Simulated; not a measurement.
```
Mg Ru O
1.0
     3.83571    0.00000    0.00000
     0.00000    3.83571    0.00000
     0.00000    0.00000    3.68212
Mg Ru O
1 1 1
Direct
  0.50000 0.50000 0.00000
  0.00000 0.00000 0.00000
  0.50000 0.50000 0.50000
```

Space group P4/mmm; a structure generated by program, which may or may not match a known phase; spin-polarised.

These are results of DFT PBE, scalar-relativistic, plane waves, PAW, not measurements.

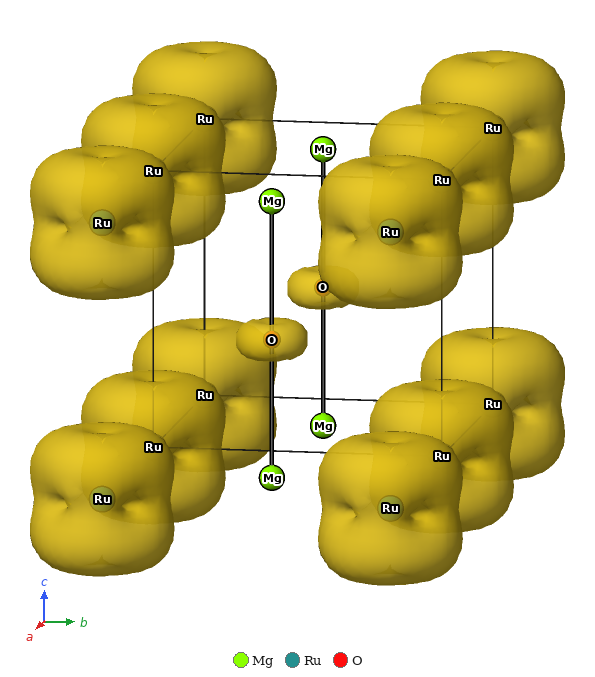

MgRuO. Isosurfaces of the spin density at +0.15 (yellow) and −0.15 e/Å³ (cyan), seen slightly off an axis. Sticks mark near contacts.

In a PAW calculation such maps are meaningful between the atoms, not at the nuclei.

**Where is the spin, and how is it ordered?**

The largest spin moments sit on Ru: +2.1 μB in one cell of 3 atoms, with smaller moments on other sites: O (up to +0.15 μB): parallel main moments, as the calculation's own cell holds one site of this kind. The cell of the calculation (3 atoms) carries 2.5 μB of net spin moment. Only one sign reaches the isovalue.

Time and hardware: the PBE cell relaxation behind this (3 atoms in its input) took 5.1 min on one thread of Intel Xeon at 2.5 GHz (Skylake/Cascade Lake), with a peak memory of 0.65 GiB. The host was shared with other jobs. The program was a development build.
